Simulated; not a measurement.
## HfN3H6Cl: molecular dynamics (part 1 of 4)

HfN3H6Cl, computed with RKS LDA/def2-SVP.

It belongs to a series of runs on one base structure; here: dynamics from the start. Figures and captions count atoms from 1; the log counts them from 0 in places.

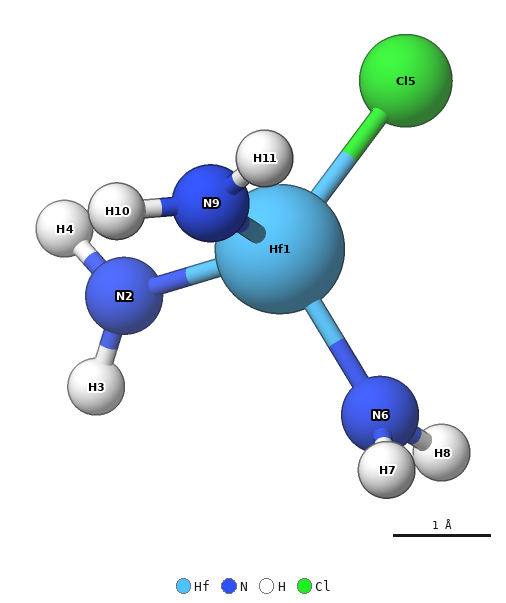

The structure as given in the input (ball-and-stick view, seen at an oblique angle; atoms are numbered from 1 in the order of the input). Sticks mark near contacts. Bond lengths as drawn: Cl–Hf 2.38 Å, Hf–N 2.02 Å and H–N 1.03 Å.

**Input file**
```yaml
crystal:
  periodic: [false, false, false]
  atoms:
    - { symbol: Hf, position_ang: [0.053552, 0.020866, -0.022932] }
    - { symbol: "N", position_ang: [-0.050111, 0.002476, 1.99165] }
    - { symbol: H, position_ang: [-0.62919, 0.604089, 2.589823] }
    - { symbol: H, position_ang: [0.56413, -0.567414, 2.590441] }
    - { symbol: Cl, position_ang: [2.28771, 0.11383, -0.833248] }
    - { symbol: "N", position_ang: [-1.06399, 1.591731, -0.617622] }
    - { symbol: H, position_ang: [-1.992892, 1.563374, -1.055132] }
    - { symbol: H, position_ang: [-0.730508, 2.566132, -0.612618] }
    - { symbol: "N", position_ang: [-0.937248, -1.624654, -0.639724] }
    - { symbol: H, position_ang: [-1.469943, -2.283412, -0.05893] }
    - { symbol: H, position_ang: [-0.89971, -1.987016, -1.602908] }
basis:
  gaussian: { orbitals: def2-SVP }
hamiltonian:
  xc: lda
md:
  timestep: 0.5
  n_steps: 150
  ensemble: nvt_nose_hoover
  temperature: 1000.0
  initial_velocities: maxwell_boltzmann
  seed: 477516
```

Machine: 2 threads of Arm Neoverse V1, 24 GiB of memory available, shared host.

Command:
```bash
dft run input.yaml --threads 2 --pin off --max-ram 3072MiB --backend cpu --events-out ev --progress --plain --runs-dir out
```

**The program's output**
```
Engine: dft, aarch64-unknown-linux-gnu
Functional definition: SPW92
  exchange = slater_x
  correlation = pw_c
1373 factors; their error is unknown
mean field evaluation 1: about -18288.4922 eV, gradient 1.1e2 eV
mean field evaluation 2: about -18131.9570 eV, gradient 2.5e2 eV
mean field evaluation 4: about -18313.3951 eV, gradient 1.9e1 eV
mean field evaluation 8: about -18314.4593 eV, gradient 3.0e-1 eV
mean field evaluation 16: about -18314.3623 eV, gradient 3.5e-4 eV
mean field -18314.36230698 eV, -673.0404008610 hartree, gradient 5.7e-5 eV, S^2 0.000000; 0 other end points of the search recorded, 0 dependent functions left out
the calculation of the forces begins
reference -18314.36238942 eV, -673.0404038906 hartree; 28, 28 occupied and 94, 94 virtual orbitals, 1373 factors
md step     0: t =     0.00 fs  T =  1000.0 K  F+E_penalty+E_count = -18314.36230698 eV  E_kin = 1.163340 eV  conserved = -18313.19896699 eV  (28 SCF iters)
these checks for a lower state are left out or cut short: starts, cluster_reference, orbital_swaps, neighbouring_geometries, increment
1373 factors; their error is unknown
mean field -18314.31416004 eV, -673.0386314935 hartree, gradient 1.8e-5 eV, S^2 0.000000; 0 other end points of the search recorded, 0 dependent functions left out
the calculation of the forces begins
reference -18314.31424247 eV, -673.0386345227 hartree; 28, 28 occupied and 94, 94 virtual orbitals, 1373 factors
md step     1: t =     0.50 fs  T =   960.0 K  F+E_penalty+E_count = -18314.31416004 eV  E_kin = 1.116792 eV  conserved = -18313.19736868 eV  (30 SCF iters)
[... from here on the SCF iterations and repeated set-up lines of each step are left out, up to the last step ...]
md step     2: t =     1.00 fs  T =   856.8 K  F+E_penalty+E_count = -18314.19083157 eV  E_kin = 0.996740 eV  conserved = -18313.19409463 eV  (30 SCF iters)
md step     3: t =     1.50 fs  T =   731.5 K  F+E_penalty+E_count = -18314.04155345 eV  E_kin = 0.850949 eV  conserved = -18313.19061617 eV  (30 SCF iters)
md step     4: t =     2.00 fs  T =   627.9 K  F+E_penalty+E_count = -18313.91903821 eV  E_kin = 0.730505 eV  conserved = -18313.18856286 eV  (30 SCF iters)
md step     5: t =     2.50 fs  T =   572.8 K  F+E_penalty+E_count = -18313.85500644 eV  E_kin = 0.666396 eV  conserved = -18313.18866965 eV  (30 SCF iters)
md step     6: t =     3.00 fs  T =   566.2 K  F+E_penalty+E_count = -18313.84887908 eV  E_kin = 0.658665 eV  conserved = -18313.19031475 eV  (30 SCF iters)
md step     7: t =     3.50 fs  T =   588.0 K  F+E_penalty+E_count = -18313.87609893 eV  E_kin = 0.683986 eV  conserved = -18313.19226991 eV  (30 SCF iters)
md step     8: t =     4.00 fs  T =   612.5 K  F+E_penalty+E_count = -18313.90600614 eV  E_kin = 0.712531 eV  conserved = -18313.19370509 eV  (30 SCF iters)
md step     9: t =     4.50 fs  T =   619.7 K  F+E_penalty+E_count = -18313.91500304 eV  E_kin = 0.720872 eV  conserved = -18313.19445074 eV  (30 SCF iters)
md step    10: t =     5.00 fs  T =   598.5 K  F+E_penalty+E_count = -18313.89044969 eV  E_kin = 0.696250 eV  conserved = -18313.19462022 eV  (30 SCF iters)
md step    11: t =     5.50 fs  T =   547.0 K  F+E_penalty+E_count = -18313.83003561 eV  E_kin = 0.636392 eV  conserved = -18313.19417374 eV  (30 SCF iters)
md step    12: t =     6.00 fs  T =   473.2 K  F+E_penalty+E_count = -18313.74268678 eV  E_kin = 0.550498 eV  conserved = -18313.19282953 eV  (30 SCF iters)
md step    13: t =     6.50 fs  T =   397.4 K  F+E_penalty+E_count = -18313.65204293 eV  E_kin = 0.462284 eV  conserved = -18313.19050649 eV  (30 SCF iters)
md step    14: t =     7.00 fs  T =   351.3 K  F+E_penalty+E_count = -18313.59593285 eV  E_kin = 0.408734 eV  conserved = -18313.18805280 eV  (30 SCF iters)
md step    15: t =     7.50 fs  T =   366.1 K  F+E_penalty+E_count = -18313.61218965 eV  E_kin = 0.425936 eV  conserved = -18313.18722218 eV  (30 SCF iters)
md step    16: t =     8.00 fs  T =   451.1 K  F+E_penalty+E_count = -18313.71276643 eV  E_kin = 0.524726 eV  conserved = -18313.18915512 eV  (30 SCF iters)
md step    17: t =     8.50 fs  T =   581.3 K  F+E_penalty+E_count = -18313.86786030 eV  E_kin = 0.676195 eV  conserved = -18313.19298107 eV  (30 SCF iters)
md step    18: t =     9.00 fs  T =   708.2 K  F+E_penalty+E_count = -18314.01884553 eV  E_kin = 0.823843 eV  conserved = -18313.19658455 eV  (52 SCF iters)
md step    19: t =     9.50 fs  T =   785.0 K  F+E_penalty+E_count = -18314.10968181 eV  E_kin = 0.913241 eV  conserved = -18313.19834399 eV  (30 SCF iters)
md step    20: t =    10.00 fs  T =   788.1 K  F+E_penalty+E_count = -18314.11232512 eV  E_kin = 0.916819 eV  conserved = -18313.19775884 eV  (30 SCF iters)
md step    21: t =    10.50 fs  T =   724.5 K  F+E_penalty+E_count = -18314.03540044 eV  E_kin = 0.842793 eV  conserved = -18313.19520483 eV  (31 SCF iters)
md step    22: t =    11.00 fs  T =   627.0 K  F+E_penalty+E_count = -18313.91830791 eV  E_kin = 0.729439 eV  conserved = -18313.19178570 eV  (32 SCF iters)
md step    23: t =    11.50 fs  T =   539.5 K  F+E_penalty+E_count = -18313.81352085 eV  E_kin = 0.627589 eV  conserved = -18313.18913774 eV  (31 SCF iters)
md step    24: t =    12.00 fs  T =   495.5 K  F+E_penalty+E_count = -18313.76148748 eV  E_kin = 0.576384 eV  conserved = -18313.18857867 eV  (31 SCF iters)
md step    25: t =    12.50 fs  T =   502.6 K  F+E_penalty+E_count = -18313.77106624 eV  E_kin = 0.584728 eV  conserved = -18313.19008921 eV  (31 SCF iters)
md step    26: t =    13.00 fs  T =   542.5 K  F+E_penalty+E_count = -18313.81953161 eV  E_kin = 0.631151 eV  conserved = -18313.19243506 eV  (31 SCF iters)
md step    27: t =    13.50 fs  T =   584.9 K  F+E_penalty+E_count = -18313.87035418 eV  E_kin = 0.680390 eV  conserved = -18313.19436019 eV  (31 SCF iters)
md step    28: t =    14.00 fs  T =   603.1 K  F+E_penalty+E_count = -18313.89225641 eV  E_kin = 0.701635 eV  conserved = -18313.19539302 eV  (31 SCF iters)
md step    29: t =    14.50 fs  T =   582.1 K  F+E_penalty+E_count = -18313.86764396 eV  E_kin = 0.677163 eV  conserved = -18313.19564109 eV  (30 SCF iters)
md step    30: t =    15.00 fs  T =   518.1 K  F+E_penalty+E_count = -18313.79240682 eV  E_kin = 0.602750 eV  conserved = -18313.19519179 eV  (31 SCF iters)
md step    31: t =    15.50 fs  T =   418.9 K  F+E_penalty+E_count = -18313.67523641 eV  E_kin = 0.487281 eV  conserved = -18313.19382226 eV  (31 SCF iters)
md step    32: t =    16.00 fs  T =   305.3 K  F+E_penalty+E_count = -18313.54041370 eV  E_kin = 0.355209 eV  conserved = -18313.19134054 eV  (32 SCF iters)
md step    33: t =    16.50 fs  T =   212.2 K  F+E_penalty+E_count = -18313.42891255 eV  E_kin = 0.246843 eV  conserved = -18313.18840785 eV  (31 SCF iters)
md step    34: t =    17.00 fs  T =   177.3 K  F+E_penalty+E_count = -18313.38655785 eV  E_kin = 0.206212 eV  conserved = -18313.18684551 eV  (32 SCF iters)
md step    35: t =    17.50 fs  T =   219.2 K  F+E_penalty+E_count = -18313.43660370 eV  E_kin = 0.255003 eV  conserved = -18313.18827513 eV  (32 SCF iters)
md step    36: t =    18.00 fs  T =   319.4 K  F+E_penalty+E_count = -18313.55685817 eV  E_kin = 0.371570 eV  conserved = -18313.19221223 eV  (32 SCF iters)
md step    37: t =    18.50 fs  T =   428.3 K  F+E_penalty+E_count = -18313.68729727 eV  E_kin = 0.498290 eV  conserved = -18313.19629290 eV  (31 SCF iters)
md step    38: t =    19.00 fs  T =   493.9 K  F+E_penalty+E_count = -18313.76509545 eV  E_kin = 0.574577 eV  conserved = -18313.19826473 eV  (31 SCF iters)
md step    39: t =    19.50 fs  T =   490.2 K  F+E_penalty+E_count = -18313.75928022 eV  E_kin = 0.570314 eV  conserved = -18313.19721980 eV  (31 SCF iters)
md step    40: t =    20.00 fs  T =   430.2 K  F+E_penalty+E_count = -18313.68546656 eV  E_kin = 0.500495 eV  conserved = -18313.19371287 eV  (32 SCF iters)
md step    41: t =    20.50 fs  T =   358.1 K  F+E_penalty+E_count = -18313.59707326 eV  E_kin = 0.416609 eV  conserved = -18313.18963713 eV  (32 SCF iters)
md step    42: t =    21.00 fs  T =   324.9 K  F+E_penalty+E_count = -18313.55583535 eV  E_kin = 0.377944 eV  conserved = -18313.18745137 eV  (32 SCF iters)
md step    43: t =    21.50 fs  T =   358.1 K  F+E_penalty+E_count = -18313.59502393 eV  E_kin = 0.416627 eV  conserved = -18313.18835861 eV  (32 SCF iters)
md step    44: t =    22.00 fs  T =   447.7 K  F+E_penalty+E_count = -18313.70161230 eV  E_kin = 0.520789 eV  conserved = -18313.19127275 eV  (32 SCF iters)
md step    45: t =    22.50 fs  T =   557.2 K  F+E_penalty+E_count = -18313.83131061 eV  E_kin = 0.648268 eV  conserved = -18313.19411817 eV  (30 SCF iters)
md step    46: t =    23.00 fs  T =   649.0 K  F+E_penalty+E_count = -18313.93880641 eV  E_kin = 0.754966 eV  conserved = -18313.19568357 eV  (30 SCF iters)
md step    47: t =    23.50 fs  T =   699.5 K  F+E_penalty+E_count = -18313.99702398 eV  E_kin = 0.813752 eV  conserved = -18313.19598789 eV  (30 SCF iters)
md step    48: t =    24.00 fs  T =   702.1 K  F+E_penalty+E_count = -18313.99866661 eV  E_kin = 0.816754 eV  conserved = -18313.19554922 eV  (30 SCF iters)
md step    49: t =    24.50 fs  T =   661.3 K  F+E_penalty+E_count = -18313.94952200 eV  E_kin = 0.769359 eV  conserved = -18313.19470788 eV  (30 SCF iters)
md step    50: t =    25.00 fs  T =   589.2 K  F+E_penalty+E_count = -18313.86347630 eV  E_kin = 0.685436 eV  conserved = -18313.19343255 eV  (30 SCF iters)
md step    51: t =    25.50 fs  T =   504.5 K  F+E_penalty+E_count = -18313.76235278 eV  E_kin = 0.586908 eV  conserved = -18313.19159077 eV  (30 SCF iters)
md step    52: t =    26.00 fs  T =   433.1 K  F+E_penalty+E_count = -18313.67657256 eV  E_kin = 0.503839 eV  conserved = -18313.18954066 eV  (51 SCF iters)
md step    53: t =    26.50 fs  T =   401.7 K  F+E_penalty+E_count = -18313.63835129 eV  E_kin = 0.467313 eV  conserved = -18313.18844779 eV  (31 SCF iters)
md step    54: t =    27.00 fs  T =   423.4 K  F+E_penalty+E_count = -18313.66398792 eV  E_kin = 0.492522 eV  conserved = -18313.18948675 eV  (31 SCF iters)
md step    55: t =    27.50 fs  T =   484.4 K  F+E_penalty+E_count = -18313.73729917 eV  E_kin = 0.563564 eV  conserved = -18313.19244332 eV  (31 SCF iters)
md step    56: t =    28.00 fs  T =   547.7 K  F+E_penalty+E_count = -18313.81331761 eV  E_kin = 0.637190 eV  conserved = -18313.19563463 eV  (31 SCF iters)
md step    57: t =    28.50 fs  T =   572.7 K  F+E_penalty+E_count = -18313.84321735 eV  E_kin = 0.666300 eV  conserved = -18313.19730739 eV  (31 SCF iters)
md step    58: t =    29.00 fs  T =   537.9 K  F+E_penalty+E_count = -18313.80113802 eV  E_kin = 0.625751 eV  conserved = -18313.19666792 eV  (31 SCF iters)
md step    59: t =    29.50 fs  T =   451.5 K  F+E_penalty+E_count = -18313.69714876 eV  E_kin = 0.525290 eV  conserved = -18313.19394633 eV  (31 SCF iters)
md step    60: t =    30.00 fs  T =   349.2 K  F+E_penalty+E_count = -18313.57375660 eV  E_kin = 0.406242 eV  conserved = -18313.19026876 eV  (31 SCF iters)
md step    61: t =    30.50 fs  T =   278.2 K  F+E_penalty+E_count = -18313.48779857 eV  E_kin = 0.323628 eV  conserved = -18313.18746064 eV  (31 SCF iters)
md step    62: t =    31.00 fs  T =   274.1 K  F+E_penalty+E_count = -18313.48219939 eV  E_kin = 0.318835 eV  conserved = -18313.18713721 eV  (32 SCF iters)
md step    63: t =    31.50 fs  T =   341.2 K  F+E_penalty+E_count = -18313.56199503 eV  E_kin = 0.396961 eV  conserved = -18313.18935866 eV  (31 SCF iters)
md step    64: t =    32.00 fs  T =   452.1 K  F+E_penalty+E_count = -18313.69344680 eV  E_kin = 0.525982 eV  conserved = -18313.19251847 eV  (31 SCF iters)
md step    65: t =    32.50 fs  T =   566.0 K  F+E_penalty+E_count = -18313.82733757 eV  E_kin = 0.658476 eV  conserved = -18313.19486708 eV  (31 SCF iters)
md step    66: t =    33.00 fs  T =   650.4 K  F+E_penalty+E_count = -18313.92525091 eV  E_kin = 0.756628 eV  conserved = -18313.19578158 eV  (31 SCF iters)
md step    67: t =    33.50 fs  T =   690.4 K  F+E_penalty+E_count = -18313.97035356 eV  E_kin = 0.803181 eV  conserved = -18313.19561892 eV  (31 SCF iters)
md step    68: t =    34.00 fs  T =   686.3 K  F+E_penalty+E_count = -18313.96351139 eV  E_kin = 0.798382 eV  conserved = -18313.19491207 eV  (31 SCF iters)
md step    69: t =    34.50 fs  T =   647.4 K  F+E_penalty+E_count = -18313.91584568 eV  E_kin = 0.753092 eV  conserved = -18313.19384452 eV  (31 SCF iters)
md step    70: t =    35.00 fs  T =   589.4 K  F+E_penalty+E_count = -18313.84559406 eV  E_kin = 0.685626 eV  conserved = -18313.19228593 eV  (32 SCF iters)
md step    71: t =    35.50 fs  T =   534.7 K  F+E_penalty+E_count = -18313.77890518 eV  E_kin = 0.622040 eV  conserved = -18313.19031409 eV  (32 SCF iters)
md step    72: t =    36.00 fs  T =   509.6 K  F+E_penalty+E_count = -18313.74712364 eV  E_kin = 0.592858 eV  conserved = -18313.18878033 eV  (31 SCF iters)
md step    73: t =    36.50 fs  T =   532.8 K  F+E_penalty+E_count = -18313.77328287 eV  E_kin = 0.619879 eV  conserved = -18313.18899904 eV  (31 SCF iters)
md step    74: t =    37.00 fs  T =   600.5 K  F+E_penalty+E_count = -18313.85322941 eV  E_kin = 0.698626 eV  conserved = -18313.19139086 eV  (30 SCF iters)
md step    75: t =    37.50 fs  T =   682.2 K  F+E_penalty+E_count = -18313.95026808 eV  E_kin = 0.793683 eV  conserved = -18313.19473807 eV  (31 SCF iters)
md step    76: t =    38.00 fs  T =   735.6 K  F+E_penalty+E_count = -18314.01323142 eV  E_kin = 0.855725 eV  conserved = -18313.19718366 eV  (31 SCF iters)
md step    77: t =    38.50 fs  T =   728.9 K  F+E_penalty+E_count = -18314.00432406 eV  E_kin = 0.848012 eV  conserved = -18313.19757786 eV  (30 SCF iters)
md step    78: t =    39.00 fs  T =   657.0 K  F+E_penalty+E_count = -18313.91733251 eV  E_kin = 0.764304 eV  conserved = -18313.19581116 eV  (30 SCF iters)
md step    79: t =    39.50 fs  T =   542.8 K  F+E_penalty+E_count = -18313.77991730 eV  E_kin = 0.631484 eV  conserved = -18313.19254254 eV  (30 SCF iters)
md step    80: t =    40.00 fs  T =   429.1 K  F+E_penalty+E_count = -18313.64304076 eV  E_kin = 0.499187 eV  conserved = -18313.18905155 eV  (30 SCF iters)
md step    81: t =    40.50 fs  T =   360.4 K  F+E_penalty+E_count = -18313.56027027 eV  E_kin = 0.419285 eV  conserved = -18313.18708251 eV  (30 SCF iters)
md step    82: t =    41.00 fs  T =   361.1 K  F+E_penalty+E_count = -18313.56105878 eV  E_kin = 0.420102 eV  conserved = -18313.18788982 eV  (31 SCF iters)
md step    83: t =    41.50 fs  T =   421.0 K  F+E_penalty+E_count = -18313.63280015 eV  E_kin = 0.489774 eV  conserved = -18313.19088182 eV  (30 SCF iters)
md step    84: t =    42.00 fs  T =   502.6 K  F+E_penalty+E_count = -18313.72971072 eV  E_kin = 0.584700 eV  conserved = -18313.19397236 eV  (30 SCF iters)
md step    85: t =    42.50 fs  T =   565.4 K  F+E_penalty+E_count = -18313.80309068 eV  E_kin = 0.657800 eV  conserved = -18313.19554894 eV  (31 SCF iters)
md step    86: t =    43.00 fs  T =   586.5 K  F+E_penalty+E_count = -18313.82602227 eV  E_kin = 0.682255 eV  conserved = -18313.19544055 eV  (52 SCF iters)
md step    87: t =    43.50 fs  T =   564.4 K  F+E_penalty+E_count = -18313.79781099 eV  E_kin = 0.656633 eV  conserved = -18313.19428135 eV  (30 SCF iters)
md step    88: t =    44.00 fs  T =   513.5 K  F+E_penalty+E_count = -18313.73563890 eV  E_kin = 0.597423 eV  conserved = -18313.19267403 eV  (30 SCF iters)
md step    89: t =    44.50 fs  T =   455.6 K  F+E_penalty+E_count = -18313.66532409 eV  E_kin = 0.530069 eV  conserved = -18313.19094616 eV  (31 SCF iters)
md step    90: t =    45.00 fs  T =   414.9 K  F+E_penalty+E_count = -18313.61529725 eV  E_kin = 0.482711 eV  conserved = -18313.18940011 eV  (31 SCF iters)
md step    91: t =    45.50 fs  T =   412.5 K  F+E_penalty+E_count = -18313.61066575 eV  E_kin = 0.479911 eV  conserved = -18313.18865254 eV  (31 SCF iters)
md step    92: t =    46.00 fs  T =   457.9 K  F+E_penalty+E_count = -18313.66313999 eV  E_kin = 0.532718 eV  conserved = -18313.18947487 eV  (30 SCF iters)
```

Run time: the LDA/def2-SVP dynamics run behind this (11 atoms in its input) took 4.6 min on 2 threads of Arm Neoverse V1. The machine was shared with other jobs. The program was a development build.
